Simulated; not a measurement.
A series of calculations on SiNH2F

Part 1: Relaxation

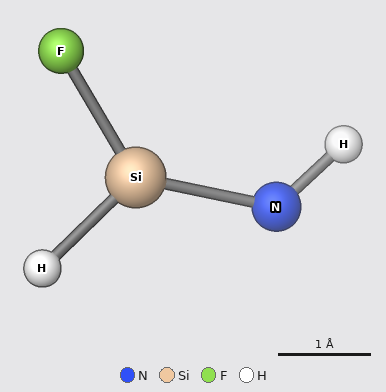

This is the input geometry for a relaxation of SiNH$_{2}$F. A ball-and-stick model, seen from a free direction.

The run was meant to prepare an end point of a later path (hydrogen shift) calculation, from a guessed geometry; whether the relaxed structure still is that end point isn't judged here.

Computed with RKS B3LYP-D4/cc-pVDZ.

Input
```yaml
crystal:
  periodic: [false, false, false]
  atoms:
    - { symbol: "N", position_ang: [-0.65213, -1.04178, 0.13387] }
    - { symbol: Si, position_ang: [0.34316, 0.2128, 0.0785] }
    - { symbol: F, position_ang: [0.23867, 1.66602, -0.61643] }
    - { symbol: H, position_ang: [-1.5626, -1.09888, -0.29657] }
    - { symbol: H, position_ang: [1.63289, 0.26185, 0.70063] }
basis:
  gaussian: { orbitals: cc-pVDZ }
hamiltonian:
  xc: b3lyp
  dispersion: d4
relax:
  f_tol: 0.02
  max_steps: 50
output:
  orbitals: {}
```

Run as
```bash
dft run input.yaml --threads 1 --pin off --max-ram 2048MiB --backend cpu --events-out ev --progress --plain --runs-dir out
```

Question: Predict the outcome.

Answer: Over 6 geometry steps the energy falls by 0.060 eV. Largest force component: 0.97 eV/Å at the start, 0.0034 eV/Å at the end. The largest move after the best rigid fit is that of F3, 0.075 Å. Largest moves by element: F 0.075 Å, H 0.070 Å, N 0.027 Å, Si 0.007 Å. Among the contacts that change: Si2–H5 1.433 → 1.475 Å, Si2–F3 1.614 → 1.644 Å, N1–H4 1.009 → 1.021 Å. Bond angles that change, for instance: F3–Si2–H5 102.4° → 107.2°, Si2–N1–H4 126.2° → 122.1°, N1–Si2–H5 124.8° → 121.1°.

The structure at the end:

```xyz
5

N    -0.6304   -1.0490    0.1480
Si    0.3411    0.2181    0.0744
F     0.1760    1.6818   -0.6545
H    -1.5452   -1.0589   -0.3053
H     1.6584    0.2081    0.7374
```

After the run, drawn alike:

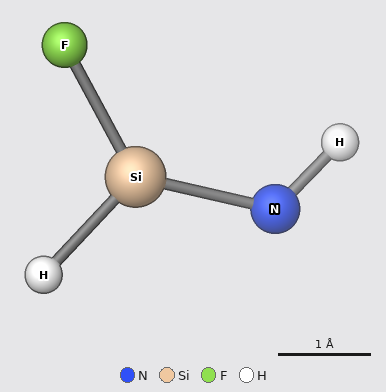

Part 2: Relaxation

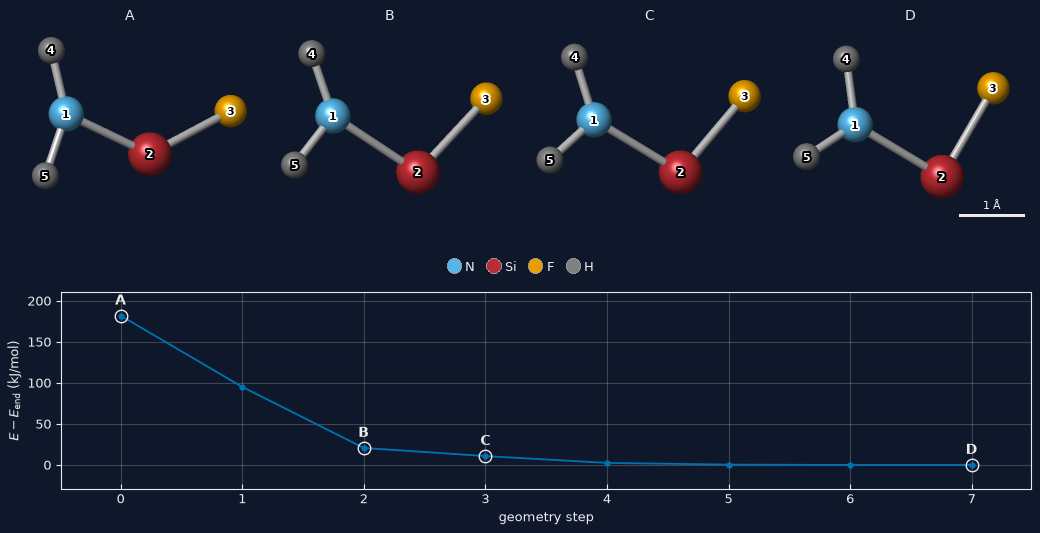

Frames of a relaxation of SiNH₂F, marked on the history of the run. Style: ball-and-stick. Shown at a tilt.

The run was meant to prepare an end point of a later path (hydrogen shift) calculation, from a guessed geometry; whether the relaxed structure still is that end point isn't judged here.

These are results of RKS B3LYP-D4/cc-pVDZ, not measurements.

The input:
```yaml
crystal:
  periodic: [false, false, false]
  atoms:
    - { symbol: "N", position_ang: [-0.65213, -1.04178, 0.13387] }
    - { symbol: Si, position_ang: [0.34316, 0.2128, 0.0785] }
    - { symbol: F, position_ang: [0.23867, 1.66602, -0.61643] }
    - { symbol: H, position_ang: [-1.5626, -1.09888, -0.29657] }
    - { symbol: H, position_ang: [0.03681, -1.56644, 0.7098] }
basis:
  gaussian: { orbitals: cc-pVDZ }
hamiltonian:
  xc: b3lyp
  dispersion: d4
relax:
  f_tol: 0.02
  max_steps: 50
```

Run as
```bash
dft run input.yaml --threads 1 --pin off --max-ram 2048MiB --backend cpu --events-out ev --progress --plain --runs-dir out
```

**What happens along the run?**

The energy falls by 181.9 kJ/mol in 7 geometry steps. Largest force component: 5.7 eV/Å at the start, 0.0088 eV/Å at the end. F3 moves most after the best rigid fit: 0.46 Å. By element the largest moves are F 0.46 Å, H 0.44 Å, Si 0.41 Å, N 0.23 Å. Among the contacts that change: Si2–H5 1.913 → 2.438 Å, N1–Si2 1.602 → 1.730 Å, Si2–F3 1.614 → 1.674 Å, N1–H5 1.040 → 1.018 Å. Among the angles between lasting bonds that change: N1–Si2–F3 132.8° → 97.4°, Si2–N1–H5 90.2° → 123.0°, H4–N1–H5 143.7° → 112.5°. Cost: 11 s on 1 thread of Arm Neoverse V2 (shared host), peak memory 0.12 GiB. From step 0 to 2: Si2 moves most (0.31 Å), energy −161.2 kJ/mol. From step 2 to 3: H5 moves most (0.11 Å), energy −9.91 kJ/mol. From step 3 to 7: F3 moves most (0.23 Å), energy −10.8 kJ/mol.

```json
{"step": "0", "E − E(0), kJ/mol": "0.00", "largest force component, eV/Å": "5.7499"}
{"step": "1", "E − E(0), kJ/mol": "-86.80", "largest force component, eV/Å": "3.4385"}
{"step": "2", "E − E(0), kJ/mol": "-161.22", "largest force component, eV/Å": "0.9567"}
{"step": "3", "E − E(0), kJ/mol": "-171.13", "largest force component, eV/Å": "0.6653"}
{"step": "4", "E − E(0), kJ/mol": "-179.45", "largest force component, eV/Å": "0.5919"}
{"step": "5", "E − E(0), kJ/mol": "-181.54", "largest force component, eV/Å": "0.3712"}
{"step": "6", "E − E(0), kJ/mol": "-181.94", "largest force component, eV/Å": "0.0425"}
{"step": "7", "E − E(0), kJ/mol": "-181.94", "largest force component, eV/Å": "0.0088"}
```

Part 3: Path

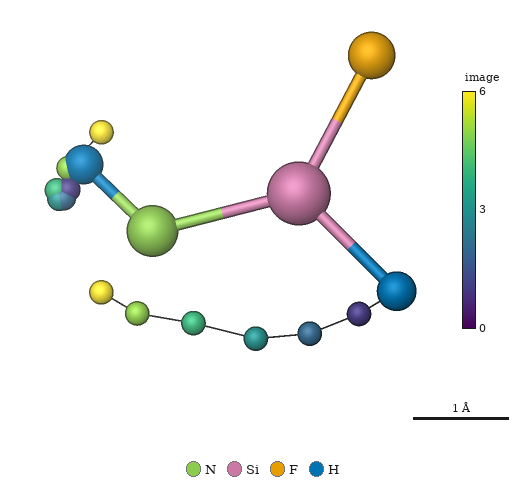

A search for the minimum-energy path of SiNH2F by the nudged elastic band. Images are numbered from 0 (start) to 6 (end). The start is drawn whole; smaller spheres mark the moving atoms (H) in the later images, joined by lines and coloured by the number of the image. Style: ball-and-stick. Shown face on.

Level of theory: RKS B3LYP-D4/cc-pVDZ. Settings: 5 movable images; climbing image; force threshold 0.05 eV/Å; iteration limit 60; starting path through a guess of the saddle point.

> Describe the path and its energy.

A hydrogen atom shifts from one atom to another. Breaking: H–Si (1.47 → 2.44 Å). Forming: H–N (2.68 → 1.02 Å). The energy climbs by 46.1 kcal/mol to image 3 and then falls by 73.7 kcal/mol, so the end point sits at −27.6 kcal/mol. The band converged in 7 iterations. The largest component of the band force went from 5.8 to 0.027 eV/Å. The climbing image converged on the top of the path. Its vibrational analysis gives 2 imaginary modes over 30i cm⁻¹, so it isn't confirmed as a transition state.

Cost: 41 s on 1 thread of Arm Neoverse V2, on a shared host, peak memory 0.1 GiB.
